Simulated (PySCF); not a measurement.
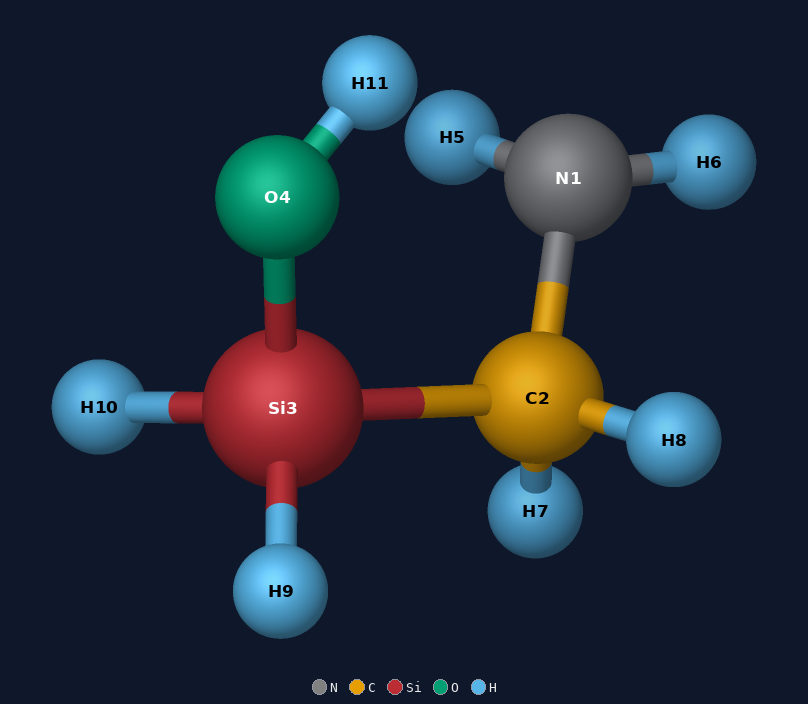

The geometry was computed by an optimisation with GFN2-xTB. No frequency run is at hand to confirm it as a minimum. Method: B3LYP/pcJ-1 indirect spin-spin coupling, non-relativistic, gas phase (PySCF 2.14.0). Isotopes: 13C, 1H, 15N, 17O, 29Si.

Give the spin–spin coupling constants of these pairs, with the number of bonds between them: N1/H5, Si3/O4, N1/Si3, N1/H8, Si3/H8, N1/H9.

```csv
pair,bonds apart,J (Hz)
"N1, H5",1,−65.4
"Si3, O4",1,−24.4
"N1, Si3",2,2.7
"N1, H8",2,−1.7
"Si3, H8",2,6.7
"N1, H9",3,−3.4
```

The geometry is semi-empirical. Around Si such bond lengths and angles can be off by a tenth of an ångström or more and by several degrees, and values that hang on the shape move with them.

The B3LYP/pcJ-1 indirect spin-spin coupling run behind this (11 atoms in its input) took 31 s on one thread of Arm Neoverse N1, with a peak memory of 0.76 GiB. The host was shared, so the time is rough.
